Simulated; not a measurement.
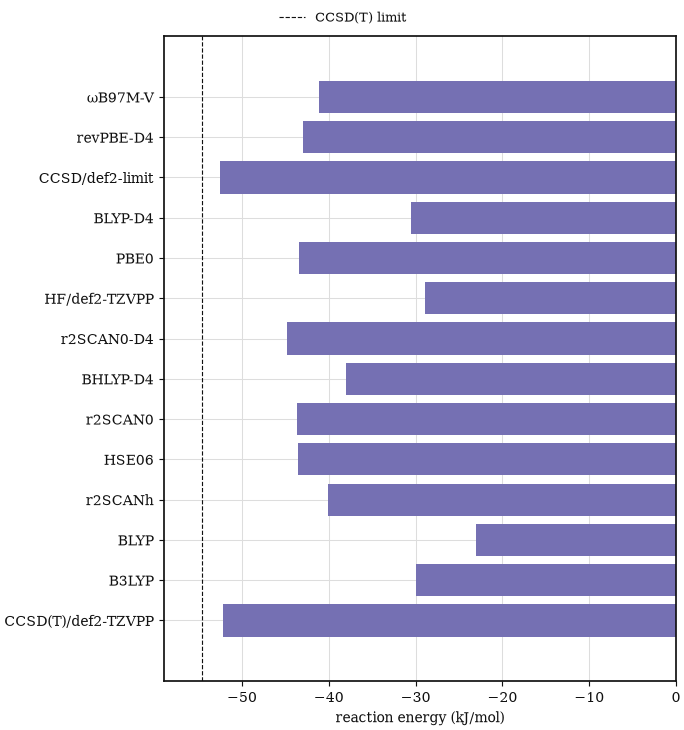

Electronic reaction energy of CH₄FNZn ([NH2][Zn][CH2]F) + CH₄ (C) → C₂H₇NZn (C[CH2][Zn][NH2]) + HF (F) (SMILES in brackets) at several levels (functionals in def2-TZVPP unless a basis is named), isolated molecules at PBE0-D4 triple-zeta geometries, minima by their frequencies, no zero-point or thermal terms. The line is frozen-core CCSD(T) at the basis limit (MP2 extrapolated from triple and quadruple zeta, plus CCSD(T) less MP2 in a smaller set). Choice of cores on heavy atoms: Zn/Cu 3s3p. No dispersion term is added to PBE0, r2SCAN0, HSE06, r2SCANh, BLYP and B3LYP. The distance of CCSD(T)/def2-TZVPP to the limit includes basis error.

> What range do the values span, the line included?

From −54.6 kJ/mol (CCSD(T) limit) to −23.1 kJ/mol (BLYP).

> Give the values.

```csv
level,kJ/mol,less CCSD(T) limit
ωB97M-V,−41.1,13.6
revPBE-D4,−43.0,11.6
CCSD/def2-limit,−52.6,2.0
BLYP-D4,−30.6,24.0
PBE0,−43.4,11.2
HF/def2-TZVPP,−28.9,25.7
r2SCAN0-D4,−44.8,9.8
BHLYP-D4,−38.1,16.6
r2SCAN0,−43.7,10.9
HSE06,−43.5,11.1
r2SCANh,−40.1,14.5
BLYP,−23.1,31.6
B3LYP,−29.9,24.7
CCSD(T)/def2-TZVPP,−52.2,2.5
CCSD(T) limit,−54.6,0.0
```

Caveats: no scalar relativity up to krypton; one conformer of each flexible molecule.
